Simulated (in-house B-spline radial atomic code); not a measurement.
System: Pu¹⁰⁺ (Z = 94, 84 electrons), configuration [Xe] 4f14 5d10 5f2 6s2 6p2 (open shells shared over both j by 2j + 1). Method: Dirac-Coulomb RPBE, spherical fractional occupations, Fermi nucleus, basis-set limit; computed with an in-house B-spline radial code.

```
Z = 94
electrons = 84.0
configuration = [Xe] 4f14 5d10 5f2 6s2 6p2
hamiltonian = dirac
method = rpbe,pbe
spin_polarised = False
nucleus = fermi
rms_radius = 5.8948
mass_number = 244
atomic_mass = 244.064204401
speed_of_light = 137.035999084
```

Wanted: the large and small radial components of the 5f5/2 spinor.

The spinor has κ = 3: the large component has l = 3 and 1 radial node (r = 0.412 bohr), the small one has l = 2. The small component carries 0.050 % of the norm; ⟨r⟩ = 1.05 bohr and the eigenvalue is −141.4 eV.

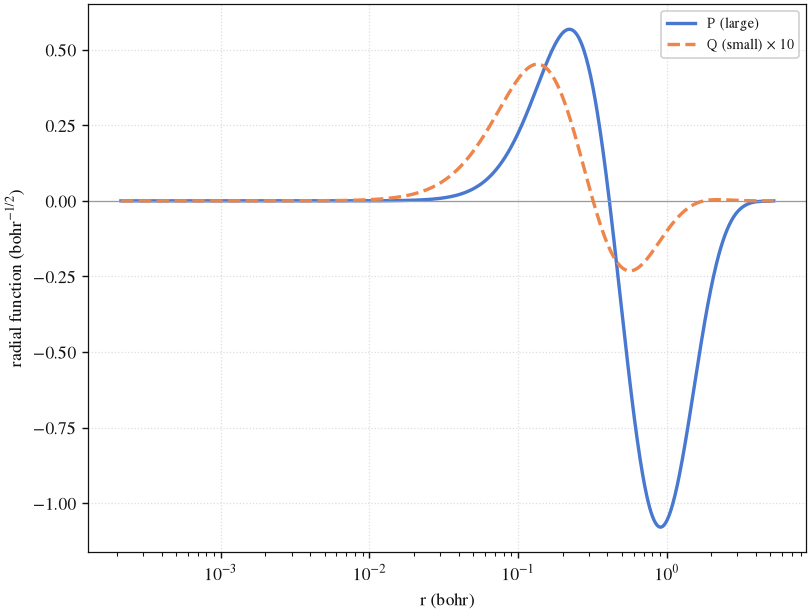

Cost: the calculation behind this took 2.5 s (wall time) on one thread (processor not recorded).
